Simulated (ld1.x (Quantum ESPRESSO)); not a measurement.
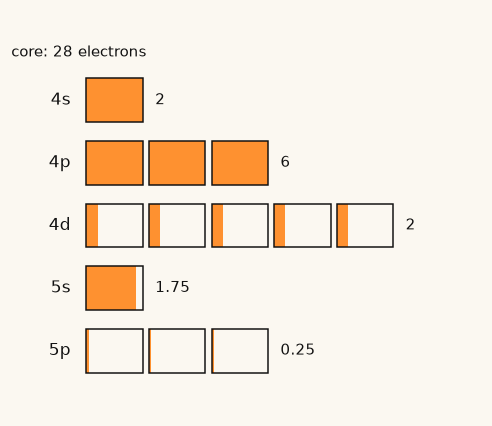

The valence shells of the reference configuration: a box for each of the 2l + 1 orbitals, shaded by the share of the shell that is filled, with the electron count at the right.

# Pseudopotential generation: Zr (part 1 of 2)

Zirconium (Zr, Z = 40), core [Ar] 3d10, reference valence 4s2 4p6 4d2 5s1.75 5p0.25, valence charge 12. Computed at this level: PAW potential, PBE, scalar-relativistic, made with ld1.x (Quantum ESPRESSO) 7.5.

## Input
```
 &input
   title='Zr', zed=40., rel=1, dft='PBE', iswitch=3,
   config='[Kr] 4d2 5s1.75 5p0.25',
   nld=3, rlderiv=3.05, eminld=-6.0, emaxld=5.0, deld=0.02
 /
 &inputp
   pseudotype=3, lpaw=.true., tm=.true., lloc=-1, rcloc=1.40,
   nlcc=.true., rcore=0.85,
   which_augfun='PSQ', rmatch_augfun_nc=.true.,
   file_pseudopw='Zr.UPF', file_wfcaegen='ae.wfc', file_wfcncgen='nc.wfc', file_beta='beta', file_chi='chi', file_wfcusgen='us.wfc'
 /
6
4S  1  0   2.00   0.00  1.55  1.75  0.0
5S  2  0   1.75   0.00  1.55  1.75  0.0
4P  2  1   6.00   0.00  1.80  2.15  0.0
5P  3  1   0.25   0.00  1.80  2.15  0.0
4D  3  2   2.00   0.00  2.25  2.80  0.0
4D  3  2   0.00   0.70  2.25  2.80  0.0
 &test
   configts(1)='4s2 4p6 4d2 5s1.75 5p0.25'
 /
```

## Input of the test run
```
 &input
   title='Zr', zed=40., rel=1, dft='PBE', iswitch=2,
   config='[Kr] 4d2 5s1.75 5p0.25'
 /
 &test
   file_pseudo='Zr.UPF', nconf=8,
   configts(1)='4s2 4p6 4d2 5s1.75 5p0.25',
   configts(2)='4s2 4p6 4d2 5s2 5p0',
   configts(3)='4s2 4p6 4d2 5s1 5p0',
   configts(4)='4s2 4p6 4d2 5s0 5p0',
   configts(5)='4s2 4p6 4d2 5s0 5p2',
   configts(6)='4s2 4p6 4d1 5s2 5p0',
   configts(7)='4s2 4p6 4d3 5s0 5p0',
   configts(8)='4s2 4p6 4d2 5s1 5p1'
 /
```

Command:
```bash
ld1.x < Zr.in > Zr.out
```

## Output
```
     Program LD1 v.7.5
     --------------------------- All-electron run ----------------------------

     Zr
     scalar relativistic calculation

     atomic number is 40.00
     dft =PBE   lsd =0 sic =0 latt =0  beta=0.20 tr2=1.0E-14
     Exchange-correlation= PBE
                           (   1   4   3   4   0   0   0)
     mesh =1225 r(mesh) = 100.59681 a.u. xmin = -7.00 dx = 0.01250
     1 Ry =  13.60569312 eV, c = 137.03599908

     n l     nl                  e(Ry)          e(Ha)          e(eV)
     1 0     1S 1( 2.00)     -1310.1475      -655.0738    -17825.4650
     2 0     2S 1( 2.00)      -181.5536       -90.7768     -2470.1628
     2 1     2P 1( 6.00)      -161.9009       -80.9504     -2202.7736
     3 0     3S 1( 2.00)       -29.7736       -14.8868      -405.0905
     3 1     3P 1( 6.00)       -23.3709       -11.6855      -317.9776
     4 0     4S 1( 2.00)        -4.0296        -2.0148       -54.8250
     4 1     4P 1( 6.00)        -2.4094        -1.2047       -32.7811
     3 2     3D 1(10.00)       -12.8643        -6.4321      -175.0271
     4 2     4D 1( 2.00)        -0.2848        -0.1424        -3.8743
     5 0     5S 1( 1.75)        -0.3404        -0.1702        -4.6310
     5 1     5P 1( 0.25)        -0.1195        -0.0598        -1.6261

     final scf error:  6.3E-15 reached in  24 iterations

     Etot =   -7197.011905 Ry,   -3598.505953 Ha,  -97920.335383 eV

     Ekin =    7400.123716 Ry,    3700.061858 Ha,  100683.812348 eV
     Encl =  -17328.423544 Ry,   -8664.211772 Ha, -235765.213043 eV
     Eh   =    2959.049904 Ry,    1479.524952 Ha,   40259.924927 eV
     Exc  =    -227.761981 Ry,    -113.880990 Ha,   -3098.859615 eV

     normalization and overlap integrals

     s(1S/1S) =  1.000000  <r> =   0.0371  <r2> =    0.0019  r(max) =   0.0241
     s(2S/2S) =  1.000000  <r> =   0.1626  <r2> =    0.0312  r(max) =   0.1368
     s(2P/2P) =  1.000000  <r> =   0.1417  <r2> =    0.0245  r(max) =   0.1093
     s(3S/3S) =  1.000000  <r> =   0.4585  <r2> =    0.2410  r(max) =   0.4060
     s(3P/3P) =  1.000000  <r> =   0.4621  <r2> =    0.2489  r(max) =   0.4010
     s(4S/4S) =  1.000000  <r> =   1.2129  <r2> =    1.6686  r(max) =   1.0764
     s(4P/4P) =  1.000000  <r> =   1.3684  <r2> =    2.1503  r(max) =   1.1748
     s(3D/3D) =  1.000000  <r> =   0.4525  <r2> =    0.2477  r(max) =   0.3495
     s(4D/4D) =  1.000000  <r> =   2.2789  <r2> =    6.5026  r(max) =   1.5859
     s(5S/5S) =  1.000000  <r> =   3.7099  <r2> =   15.7220  r(max) =   3.1538
     s(5P/5P) =  1.000000  <r> =   5.1302  <r2> =   30.6628  r(max) =   4.1005

     ------------------------ End of All-electron run ------------------------

     --------------------- Generating PAW atomic setup --------------------

      Generating local potential from pseudized AE potential:
      Matching radius rcloc =   1.4000

      Local pseudo, rcloc= 1.400 Estimated cut-off energy=    12.61 Ry

      Computing core charge for nlcc:

       r > 0.86 : true rho core
       r < 0.86 : rho core = a sin(br)/r    a=  13.53  b=   3.18

      Integrated core pseudo-charge :   4.55
      Wfc-us  4S rcutus= 1.753  Estimated cut-off energy=    17.31 Ry
      Wfc-us  5S rcutus= 1.753  Estimated cut-off energy=    33.65 Ry
      Wfc-us  4P rcutus= 2.141  Estimated cut-off energy=    18.51 Ry
      Wfc-us  5P rcutus= 2.141  Estimated cut-off energy=    34.16 Ry
      Wfc-us  4D rcutus= 2.818  Estimated cut-off energy=    14.59 Ry
      Wfc-us  4D rcutus= 2.818  Estimated cut-off energy=    25.69 Ry

     Required augmentation: PSQ   radius:    2.800000

     Q pseudized with Bessel functions
     Expected ecutrho=     141.6282 due to l1=  0   l2=  2

     Estimated PAW energy = -306.622974 Ryd

     The PAW screened D coefficients
    11.77951     4.16297     0.00000     0.00000     0.00000     0.00000
     4.16297     1.47149     0.00000     0.00000     0.00000     0.00000
     0.00000     0.00000     0.95656     1.01542     0.00000     0.00000
     0.00000     0.00000     1.01542     0.45105     0.00000     0.00000
     0.00000     0.00000     0.00000     0.00000    -0.13445     0.17179
     0.00000     0.00000     0.00000     0.00000     0.17179     0.05003

     The PAW descreened D coefficients (US)
     1.59770     0.18244     0.00000     0.00000     0.00000     0.00000
     0.18244     0.00981     0.00000     0.00000     0.00000     0.00000
     0.00000     0.00000     4.22197     0.06501     0.00000     0.00000
     0.00000     0.00000     0.06501    -0.65804     0.00000     0.00000
     0.00000     0.00000     0.00000     0.00000     1.71745     1.80986
     0.00000     0.00000     0.00000     0.00000     1.80986     0.47218

     ------------------- End of pseudopotential generation -------------------

     --------------------------- All-electron run ----------------------------

     Zr
     scalar relativistic calculation

     atomic number is 40.00
     dft = SLA  PW   PBX  PBC   lsd =0 sic =0 latt =0  beta=0.20 tr2=1.0E-14
     Exchange-correlation=  SLA  PW   PBX  PBC
                           (   1   4   3   4   0   0   0)
     mesh =1225 r(mesh) = 100.59681 a.u. xmin = -7.00 dx = 0.01250
     1 Ry =  13.60569312 eV, c = 137.03599908

     n l     nl                  e(Ry)          e(Ha)          e(eV)
     1 0     1S 1( 2.00)     -1310.1475      -655.0738    -17825.4650
     2 0     2S 1( 2.00)      -181.5536       -90.7768     -2470.1628
     2 1     2P 1( 6.00)      -161.9009       -80.9504     -2202.7736
     3 0     3S 1( 2.00)       -29.7736       -14.8868      -405.0905
     3 1     3P 1( 6.00)       -23.3709       -11.6855      -317.9776
     4 0     4S 1( 2.00)        -4.0296        -2.0148       -54.8250
     4 1     4P 1( 6.00)        -2.4094        -1.2047       -32.7811
     3 2     3D 1(10.00)       -12.8643        -6.4321      -175.0271
     4 2     4D 1( 2.00)        -0.2848        -0.1424        -3.8743
     5 0     5S 1( 1.75)        -0.3404        -0.1702        -4.6310
     5 1     5P 1( 0.25)        -0.1195        -0.0598        -1.6261

     final scf error:  6.3E-15 reached in  24 iterations

     Etot =   -7197.011905 Ry,   -3598.505953 Ha,  -97920.335383 eV

     Ekin =    7400.123716 Ry,    3700.061858 Ha,  100683.812348 eV
     Encl =  -17328.423544 Ry,   -8664.211772 Ha, -235765.213043 eV
     Eh   =    2959.049904 Ry,    1479.524952 Ha,   40259.924927 eV
     Exc  =    -227.761981 Ry,    -113.880990 Ha,   -3098.859615 eV

     normalization and overlap integrals

     s(1S/1S) =  1.000000  <r> =   0.0371  <r2> =    0.0019  r(max) =   0.0241
     s(2S/2S) =  1.000000  <r> =   0.1626  <r2> =    0.0312  r(max) =   0.1368
     s(2P/2P) =  1.000000  <r> =   0.1417  <r2> =    0.0245  r(max) =   0.1093
     s(3S/3S) =  1.000000  <r> =   0.4585  <r2> =    0.2410  r(max) =   0.4060
     s(3P/3P) =  1.000000  <r> =   0.4621  <r2> =    0.2489  r(max) =   0.4010
     s(4S/4S) =  1.000000  <r> =   1.2129  <r2> =    1.6686  r(max) =   1.0764
     s(4P/4P) =  1.000000  <r> =   1.3684  <r2> =    2.1503  r(max) =   1.1748
     s(3D/3D) =  1.000000  <r> =   0.4525  <r2> =    0.2477  r(max) =   0.3495
     s(4D/4D) =  1.000000  <r> =   2.2789  <r2> =    6.5026  r(max) =   1.5859
     s(5S/5S) =  1.000000  <r> =   3.7099  <r2> =   15.7220  r(max) =   3.1538
     s(5P/5P) =  1.000000  <r> =   5.1302  <r2> =   30.6628  r(max) =   4.1005

     ------------------------ End of All-electron run ------------------------

     Computing logarithmic derivative in   3.05687
     Computing logarithmic derivative in   3.05687
     Computing the partial wave expansion
     R is outside the sphere for l=    0 j= 0.00
     R is outside the sphere for l=    0 j= 0.00
     R is outside the sphere for l=    1 j= 0.00
     R is outside the sphere for l=    1 j= 0.00
     R is outside the sphere for l=    2 j= 0.00
     R is outside the sphere for l=    2 j= 0.00

     ---------------------- Testing the pseudopotential ----------------------

     Zr
     scalar relativistic calculation

     atomic number is 40.00   valence charge is 12.00
     dft = SLA  PW   PBX  PBC   lsd =0 sic =0 latt =0  beta=0.20 tr2=1.0E-14
     mesh =1225 r(mesh) = 100.59681 xmin = -7.00 dx = 0.01250

     n l     nl             e AE (Ry)        e PS (Ry)    De AE-PS (Ry)
     1 0     4S   1( 2.00)       -4.02957       -4.02954       -0.00002
     2 1     4P   1( 6.00)       -2.40937       -2.40935       -0.00002
     3 2     4D   1( 2.00)       -0.28475       -0.28474       -0.00001
     2 0     5S   1( 1.75)       -0.34037       -0.34037       -0.00001
     3 1     5P   1( 0.25)       -0.11952       -0.11952       -0.00000

     eps = 5.3E-15  iter =  7

     Etot =   -7197.011905 Ry,   -3598.505953 Ha,  -97920.335383 eV
     Etotps =  -306.622963 Ry,    -153.311481 Ha,   -4171.817936 eV

     Ekin =     136.628049 Ry,      68.314024 Ha,    1858.919303 eV
     Encl =    -289.093610 Ry,    -144.546805 Ha,   -3933.318948 eV
     Ehrt =      73.604658 Ry,      36.802329 Ha,    1001.442390 eV
     Ecxc =    -227.762059 Ry,    -113.881030 Ha,   -3098.860681 eV
     (Ecc =      -8.415983 Ry,      -4.207991 Ha,    -114.505280 eV)

     ---------------------- End of pseudopotential test ----------------------
```

## Output of the test run (extracts)
```
     ---------------------- Testing the pseudopotential ----------------------

     Zr
     scalar relativistic calculation

     atomic number is 40.00   valence charge is 12.00
     dft =SLA  PW   PBX  PBC   lsd =0 sic =0 latt =0  beta=0.20 tr2=1.0E-14
     mesh =1225 r(mesh) = 100.59681 xmin = -7.00 dx = 0.01250

     n l     nl             e AE (Ry)        e PS (Ry)    De AE-PS (Ry)
     1 0     4S   1( 2.00)       -4.02957       -4.02954       -0.00002
     2 1     4P   1( 6.00)       -2.40937       -2.40935       -0.00002
     3 2     4D   1( 2.00)       -0.28475       -0.28474       -0.00001
     2 0     5S   1( 1.75)       -0.34037       -0.34037       -0.00001
     3 1     5P   1( 0.25)       -0.11952       -0.11952       -0.00000

     eps = 5.3E-15  iter =  7

     Etot =   -7197.011905 Ry,   -3598.505953 Ha,  -97920.335383 eV
     Etotps =  -306.622963 Ry,    -153.311481 Ha,   -4171.817936 eV

     Ekin =     136.628049 Ry,      68.314024 Ha,    1858.919303 eV
     Encl =    -289.093610 Ry,    -144.546805 Ha,   -3933.318948 eV
     Ehrt =      73.604658 Ry,      36.802329 Ha,    1001.442390 eV
     Ecxc =    -227.762059 Ry,    -113.881030 Ha,   -3098.860681 eV
     (Ecc =      -8.415983 Ry,      -4.207991 Ha,    -114.505280 eV)

     ---------------------- End of pseudopotential test ----------------------

     ---------------------- Testing the pseudopotential ----------------------

     Zr
     scalar relativistic calculation

     atomic number is 40.00   valence charge is 12.00
     dft =SLA  PW   PBX  PBC   lsd =0 sic =0 latt =0  beta=0.20 tr2=1.0E-14
     mesh =1225 r(mesh) = 100.59681 xmin = -7.00 dx = 0.01250

     n l     nl             e AE (Ry)        e PS (Ry)    De AE-PS (Ry)
     1 0     4S   1( 2.00)       -4.00601       -4.00665        0.00064
     2 1     4P   1( 6.00)       -2.38587       -2.38639        0.00052
     3 2     4D   1( 2.00)       -0.26451       -0.26477        0.00026
     2 0     5S   1( 2.00)       -0.32628       -0.32630        0.00003
     3 1     5P   1( 0.00)       -0.10799       -0.10799       -0.00000

     eps = 2.3E-15  iter = 10

     Etot =   -7197.066779 Ry,   -3598.533389 Ha,  -97921.081979 eV
     Etotps =  -306.677849 Ry,    -153.338925 Ha,   -4172.564707 eV
     dEtot_ae =      -0.054874 Ry
     dEtot_ps =      -0.054887 Ry,   Delta E=       0.000013 Ry

     Ekin =     136.649902 Ry,      68.324951 Ha,    1859.216638 eV
     Encl =    -289.408602 Ry,    -144.704301 Ha,   -3937.604623 eV
     Ehrt =      73.862451 Ry,      36.931225 Ha,    1004.949840 eV
     Ecxc =    -227.781601 Ry,    -113.890800 Ha,   -3099.126561 eV
     (Ecc =      -8.415983 Ry,      -4.207991 Ha,    -114.505280 eV)

     ---------------------- End of pseudopotential test ----------------------

     ---------------------- Testing the pseudopotential ----------------------

     Zr
     scalar relativistic calculation

     atomic number is 40.00   valence charge is 12.00
     dft =SLA  PW   PBX  PBC   lsd =0 sic =0 latt =0  beta=0.20 tr2=1.0E-14
     mesh =1225 r(mesh) = 100.59681 xmin = -7.00 dx = 0.01250

     n l     nl             e AE (Ry)        e PS (Ry)    De AE-PS (Ry)
     1 0     4S   1( 2.00)       -4.49658       -4.49225       -0.00433
     2 1     4P   1( 6.00)       -2.87681       -2.87330       -0.00352
     3 2     4D   1( 2.00)       -0.73368       -0.73175       -0.00193
     2 0     5S   1( 1.00)       -0.73090       -0.73041       -0.00049
     3 1     5P   1( 0.00)       -0.46021       -0.45996       -0.00025

     eps = 3.4E-15  iter = 11

     Etot =   -7196.542213 Ry,   -3598.271106 Ha,  -97913.944892 eV
     Etotps =  -306.153350 Ry,    -153.076675 Ha,   -4165.428531 eV
     dEtot_ae =       0.469692 Ry
     dEtot_ps =       0.469613 Ry,   Delta E=       0.000080 Ry

     Ekin =     136.333833 Ry,      68.166917 Ha,    1854.916295 eV
     Encl =    -283.340922 Ry,    -141.670461 Ha,   -3855.049639 eV
     Ehrt =      68.342036 Ry,      34.171018 Ha,     929.840769 eV
     Ecxc =    -227.488297 Ry,    -113.744148 Ha,   -3095.135956 eV
     (Ecc =      -8.415983 Ry,      -4.207991 Ha,    -114.505280 eV)

     ---------------------- End of pseudopotential test ----------------------
```

(Continued in part 2.) Outcome of the run: generated, but the overlap operator is not positive, so unusable.

Time and hardware: the run behind this took 5.5 s of wall time on one thread (processor not recorded).
